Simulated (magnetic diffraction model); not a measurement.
# HoFe₄P₁₂ above and below its magnetic transition

A calculated neutron powder pattern of HoFe₄P₁₂ (space group Im3̄, No. 204); a = 7.971 Å, at a wavelength of 1.594 Å. The crystal is hypothetical, and its magnetic structure is assumed: collinear order with propagation vector (1, 0, 0), moments of 8.8 μ_B on Ho and 2.44 μ_B on Fe along a; form factor of Ho³⁺ and Fe²⁺. The upper panel has the moments disordered and leaves out their diffuse scattering.

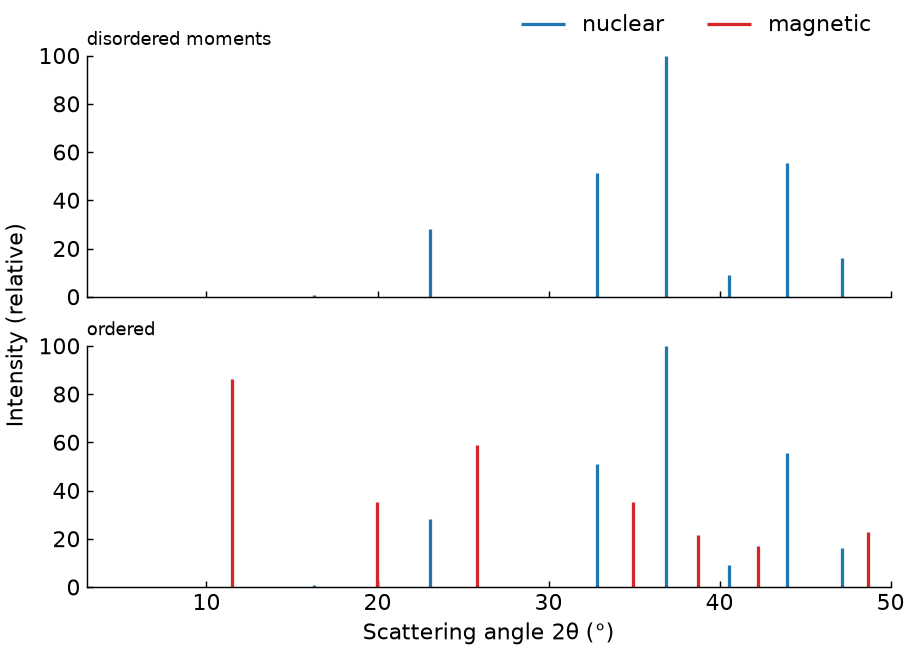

**Which lines in this range appear only when the moments order?** 0 1 0 at 11.5°, 1 1 1 at 19.9°, 2 1 0 at 25.8° and 2 2 1 at 34.9°, and 3 others that are weaker or lie close to nuclear lines.

**What do their positions say of the magnetic unit cell?** Their indices are whole numbers, but ones that the centred lattice of the crystal forbids. The order breaks the centring: atoms joined by a centring translation carry opposite moments. The magnetic cell is the conventional one, twice the primitive cell.
